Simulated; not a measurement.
**Two runs on ZnSeO3**

System: ZnSeO3 (Amm2, 5 atoms in the cell).
Method of run A: DFT PBE, scalar-relativistic, plane waves, PAW, no spin polarisation.

The structure was made by a generator, so it may or may not be a known phase. Text and figures count atoms from 1; the logs count them from 0 in places.

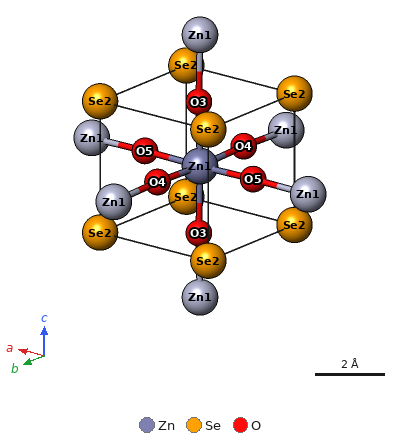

Figure 1. The input geometry (ball-and-stick view of the cell of the calculation, seen at an oblique angle; neighbours outside the cell are drawn fainter; atoms are numbered from 1 in the order of the input). An atom can appear more than once, as a periodic image.

### Input, run A
```yaml
crystal:
  lattice:
    - [4.04032318, 0.0, 0.0]
    - [0.0, 2.87826609, 2.88168676]
    - [0.0, -2.87826609, 2.88168676]
  atoms:
    - { symbol: Zn, position: [0.5, 0.46900001, 0.46900001] }
    - { symbol: Se, position: [0.0, 0.0, 0.0] }
    - { symbol: O, position: [0.5, 0.48199999, 0.96200001] }
    - { symbol: O, position: [0.5, 0.96200001, 0.48199999] }
    - { symbol: O, position: [0.0, 0.47999999, 0.47999999] }
basis:
  ecutwfc: 420
kpoints:
  mp_grid: { grid: [4, 4, 4] }
hamiltonian:
  xc: pbe
scf:
  occupations: { method: gaussian, width: 0.1 }
  lower_state_search: "off"
output:
  forces: true
  stress: true
  eigenvalues: true
```

Command:
```bash
dft run input.yaml --threads 1 --pin off --max-ram 2560MiB --backend cpu --events-out ev --progress --plain --runs-dir out
```

Hardware: 1 thread of Intel Xeon @ 2.50GHz (Skylake/Cascade Lake), 189 GiB of memory available, shared host.

### Output, shortened to warnings, some set-up lines, iterations and results (run A)
```
Basis set: ecut = 420 eV, 1341 PW (Γ), exchange–correlation on 60×60×60 points (8 copies of the dense FFT grid, shifted against one another)
Symmetry: 4 space group operations
k-points: 21 of 64 (time reversal used)
Initial density: superposition of atomic densities (neutral atoms: chi_scale 0, normalization atom), corrected by the library's trained network
[...]
SCF iter   1: F=—  HF=-10481.500302 eV  |F-HF|=—  |Δ(HF+E_count)|=         —  Δρ=2.07e-2  dr2=5.02e-1  ethr=1.77e-3  ⟨swp⟩=5.7  Hψ=2551  notcnv=0
SCF iter   2: F=—  HF=-10481.468689 eV  |F-HF|=—  |Δ(HF+E_count)|=   3.16e-2  Δρ=8.58e-3  dr2=1.10e-1  ethr=1.09e-3  ⟨swp⟩=1.2  Hψ=760  notcnv=0
SCF iter   3: F=—  HF=-10481.459294 eV  |F-HF|=—  |Δ(HF+E_count)|=   9.40e-3  Δρ=3.09e-3  dr2=1.26e-2  ethr=2.38e-4  ⟨swp⟩=1.2  Hψ=582  notcnv=0
SCF iter   4: F=—  HF=-10481.457905 eV  |F-HF|=—  |Δ(HF+E_count)|=   1.39e-3  Δρ=9.88e-4  dr2=4.53e-4  ethr=2.73e-5  ⟨swp⟩=1.9  Hψ=620  notcnv=0
SCF iter   5: F=—  HF=-10481.457951 eV  |F-HF|=—  |Δ(HF+E_count)|=   4.65e-5  Δρ=1.81e-4  dr2=2.02e-5  ethr=9.86e-7  ⟨swp⟩=2.0  Hψ=862  notcnv=0
SCF iter   6: F=—  HF=-10481.458010 eV  |F-HF|=—  |Δ(HF+E_count)|=   5.90e-5  Δρ=6.77e-5  dr2=4.12e-6  ethr=4.38e-8  ⟨swp⟩=2.0  Hψ=1036  notcnv=0
SCF iter   7: F=—  HF=-10481.458012 eV  |F-HF|=—  |Δ(HF+E_count)|=   1.29e-6  Δρ=2.54e-5  dr2=6.37e-7  ethr=8.96e-9  ⟨swp⟩=2.0  Hψ=985  notcnv=0
SCF iter   8: F=-10481.458012 eV  HF=-10481.458012 eV  |F-HF|=8.98e-9  |Δ(HF+E_count)|=   4.37e-8  Δρ=8.94e-6  dr2=6.59e-8  ethr=2.17e-10  ⟨swp⟩=6.7  Hψ=2574  notcnv=0
SCF 1 converged in 8 iterations: F = -10481.458012 eV  dr2 = 6.59e-8
SCF converged after 8 iterations
Free energy (F): -10481.458012 eV
Harris-Foulkes:  -10481.458012 eV  (|F-HF|=8.98e-9)
Internal energy: -10481.436707 eV  (E = F + TS)
E sigma→0 (E₀):  -10481.447359 eV
Entropy (-TS):   -0.021305 eV (-4.261 meV/atom)
Fermi energy:    5.865099 eV
--- Per-component energies (eV) ---
  E_band       = -433.263930
  E_kinetic    = 749.229609
  E_local      = -4843.971675  (includes V_loc(G=0)·N_el)
  E_nonlocal   = 167.408288
  E_hartree    = 2099.270914
  E_xc         = -452.635902
  E_vxc        = -419.268100  (∫ρ·V_xc dr)
  E_paw        = -4212.081354  (= ΣΔE_a)
  E_vpaw       = -285.204058  (= ΣTr[D̂ρ^β])
  E_aug_tail   = 0.005953  (compensation charges beyond the density's cutoff)
  E_ewald      = -3988.662540
  E_smearing   = -0.021305  (= −TS)
  E_closure    = -0.000000  (closes the sum)
  Σ components = -10481.458012   (vs F -10481.458012, Δ=0.00e0)
--- Forces (eV/Å), atoms counted from 1 ---
  atom   1  Zn     0.00000000     0.00000000    -0.01129651
  atom   2  Se    -0.00000000    -0.00000000     0.71766242
  atom   3  O      0.00000000    -0.78445676     0.03284919
  atom   4  O     -0.00000000     0.78445676     0.03284919
  atom   5  O      0.00000000     0.00000000    -0.77216710
  max |Σ_I F_I| component: 1.03e-4 eV/Å
--- Stress (GPa, compression-positive) ---
      -13.953234       0.000000       0.000000
        0.000000     -14.490116      -0.000000
        0.000000      -0.000000     -14.171776
  P = ⅓ Tr σ = -14.2050 GPa (-142.050 kbar)
```

For run B the input was changed thus:
```diff
-    - { symbol: O, position: [0.5, 0.48199999, 0.96200001] }
-    - { symbol: O, position: [0.5, 0.96200001, 0.48199999] }
-    - { symbol: O, position: [0.0, 0.47999999, 0.47999999] }
+    - { symbol: O, position: [0.5, 0.48199999, 0.96200001], spin: 1.0 }
+    - { symbol: O, position: [0.5, 0.96200001, 0.48199999], spin: 1.0 }
+    - { symbol: O, position: [0.0, 0.47999999, 0.47999999], spin: 1.0 }
+  populations: true
+magnetization:
+  spin_polarized: true
```

What does this change do to the results?

The energy is the same within 0.01 meV per atom. With spin allowed, the absolute moment of the cell comes to 0.00 μB. The SCF takes 29 iterations against 8. On the same kind of shared host run B took about 4.9 times as long. The two runs start from different initial densities, which also moves the count.

### Output, shortened to warnings, some set-up lines, iterations and results (run B)
```
WARN: the starting moments were not kept: the SCF closed with an absolute magnetisation of 4.4e-5 μB, where they sum to 3 μB in size (3 sites). That is at most 0.1 of that sum. Measured as dr2_m measures the in/out step, that magnetisation stands 6.8e-10 eV from none, at or under the dr2_threshold of 1.0e-7 eV: it is no larger than a step whose dr2_m would equal this threshold. The system may …
Basis set: ecut = 420 eV, 1341 PW (Γ), exchange–correlation on 60×60×60 points (8 copies of the dense FFT grid, shifted against one another)
Symmetry: 4 space group operations
k-points: 21 of 64 (time reversal used)
Initial density: superposition of atomic densities (chi_scale 0.1, normalization cell, long waves kept (reshape's long-wave potential 0.06 eV rms))
[...]
SCF iter   1: F=—  HF=-10486.666997 eV  |F-HF|=—  |Δ(HF+E_count)|=         —  Δρ=1.17e-1 (↑7.17e-2 ↓1.17e-1)  dr2=2.98e1  dr2_m=1.80e0  M=0.000 μB ∫|m|=0.881 μB  β_m=0.30  …
SCF iter   2: F=—  HF=-10482.280232 eV  |F-HF|=—  |Δ(HF+E_count)|=    4.39e0  Δρ=5.24e-2 (↑5.24e-2 ↓3.21e-2)  dr2=3.06e0  dr2_m=2.27e-1  M=1.003 μB ∫|m|=1.545 μB  β_m=0.30  …
SCF iter   3: F=—  HF=-10481.730936 eV  |F-HF|=—  |Δ(HF+E_count)|=   5.49e-1  Δρ=3.28e-2 (↑3.28e-2 ↓2.41e-2)  dr2=1.81e0  dr2_m=2.37e-1  M=0.656 μB ∫|m|=1.369 μB  β_m=0.30  …
SCF iter   4: F=—  HF=-10481.406475 eV  |F-HF|=—  |Δ(HF+E_count)|=   3.24e-1  Δρ=2.63e-2 (↑2.15e-2 ↓2.63e-2)  dr2=9.35e-1  dr2_m=8.86e-2  M=1.077 μB ∫|m|=1.408 μB  β_m=0.30  …
SCF iter   5: F=—  HF=-10481.494749 eV  |F-HF|=—  |Δ(HF+E_count)|=   8.83e-2  Δρ=2.56e-2 (↑1.89e-2 ↓2.56e-2)  dr2=1.24e0  dr2_m=1.62e-1  M=0.454 μB ∫|m|=1.106 μB  β_m=0.30  …
[... 20 lines ...]
SCF iter  26: F=-10481.458012 eV  HF=-10481.458012 eV  |F-HF|=3.94e-9  |Δ(HF+E_count)|=   3.43e-9  Δρ=2.01e-6 (↑1.20e-6 ↓2.01e-6)  dr2=4.58e-9  dr2_m=9.88e-10  M=0.000 μB …
SCF iter  27: F=-10481.458012 eV  HF=-10481.458012 eV  |F-HF|=5.22e-9  |Δ(HF+E_count)|=   1.68e-9  Δρ=1.90e-6 (↑7.40e-7 ↓1.90e-6)  dr2=5.29e-9  dr2_m=2.69e-10  M=-0.000 μB …
SCF iter  28: F=-10481.458012 eV  HF=-10481.458012 eV  |F-HF|=7.82e-11  |Δ(HF+E_count)|=  3.27e-10  Δρ=5.22e-7 (↑5.22e-7 ↓4.40e-7)  dr2=4.98e-11  dr2_m=1.29e-10  M=-0.000 μB …
SCF iter  29: F=-10481.458012 eV  HF=-10481.458012 eV  |F-HF|=8.19e-11  |Δ(HF+E_count)|=  3.00e-10  Δρ=3.67e-7 (↑3.09e-7 ↓3.67e-7)  dr2=9.36e-11  dr2_m=3.57e-11  M=-0.000 μB …
SCF 1 converged in 29 iterations: F = -10481.458012 eV  dr2 = 9.36e-11
SCF converged after 29 iterations
Magnetization: -0.0000 μB (23.0000 up, 23.0000 down)
Absolute magnetization: 0.0000 μB (∫|ρ↑−ρ↓|, with the PAW one-centre terms)
Spin contamination: 0.0000 ħ² per cell (⟨S²⟩ above its minimum at these occupations)
Per-site moments (μB) at R_I (Å): [(1.0581778491988434e-6, 0.8285894667180621), (-1.1620316687956541e-5, 1.1411479331860843), (-3.101643066372159e-6, 0.8285894667180621), (-3.1016430660987008e-6, 0.8285894667180621), (1.859645622125103e-5, 0.8337268961403229)]
Free energy (F): -10481.458012 eV
Harris-Foulkes:  -10481.458012 eV  (|F-HF|=8.19e-11)
Internal energy: -10481.436709 eV  (E = F + TS)
E sigma→0 (E₀):  -10481.447361 eV
Entropy (-TS):   -0.021302 eV (-4.260 meV/atom)
Fermi energy:    5.865163 eV
--- Per-component energies (eV) ---
  E_band       = -433.257997
  E_kinetic    = 749.230557
  E_local      = -4843.967215  (includes V_loc(G=0)·N_el)
  E_nonlocal   = 167.406724
  E_hartree    = 2099.266468
  E_xc         = -452.636024
  E_vxc        = -419.268298  (∫ρ·V_xc dr)
  E_paw        = -4212.080632  (= ΣΔE_a)
  E_vpaw       = -285.198891  (= ΣTr[D̂ρ^β])
  E_aug_tail   = 0.005953  (compensation charges beyond the density's cutoff)
  E_ewald      = -3988.662540
  E_smearing   = -0.021302  (= −TS)
  E_closure    = -0.000000  (closes the sum)
  Σ components = -10481.458012   (vs F -10481.458012, Δ=0.00e0)
--- Forces (eV/Å), atoms counted from 1 ---
  atom   1  Zn     0.00000000     0.00000000    -0.01116496
  atom   2  Se    -0.00000000    -0.00000000     0.71765292
  atom   3  O      0.00000000    -0.78445198     0.03284173
  atom   4  O     -0.00000000     0.78445198     0.03284173
  atom   5  O      0.00000000     0.00000000    -0.77216913
  max |Σ_I F_I| component: 2.29e-6 eV/Å
--- Stress (GPa, compression-positive) ---
      -13.953764       0.000000       0.000000
        0.000000     -14.490646      -0.000000
        0.000000      -0.000000     -14.172342
  P = ⅓ Tr σ = -14.2056 GPa (-142.056 kbar)
--- Löwdin populations: 5 sites ---
  site symbol       q [e]    m [muB]
     0     Zn     10.3694     0.0000
     1     Se     15.2719    -0.0000
     2      O      6.7210    -0.0000
     3      O      6.7210    -0.0000
     4      O      6.7255     0.0000
  spilling = 0.004159 (of n_electrons = 46.000000)
```

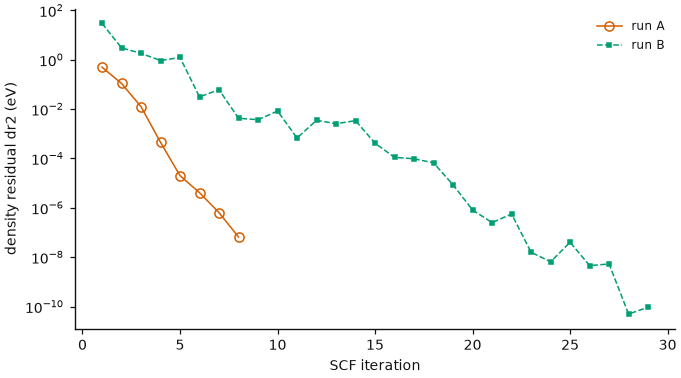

Figure 2. Convergence of the two runs: density residual dr2 against the SCF iteration. Run A takes 8 iterations in all, and run B takes 29.

### The two runs side by side

```csv
quantity,run A,run B
outcome,converged,converged
free energy per atom (eV),−2096.2916,−2096.2916
"energy per atom, smearing taken to zero (eV)",−2096.2895,−2096.2895
gap on the mesh (eV),0.00,0.00
pressure (GPa),−14.21,−14.21
largest force (eV/Å),0.785,0.785
SCF iterations,8,29
irreducible k-points,21,21
plane waves at Γ,1341,1341
net moment of the cell (μB),–,0.00
absolute moment of the cell (μB),–,0.00
wall time (shared host),8.6 s,42 s
```

For both runs: The cell is under a tension of 14.2 GPa at this level, so it is not at its equilibrium volume. For run B: Warnings: some starting moments were not kept.
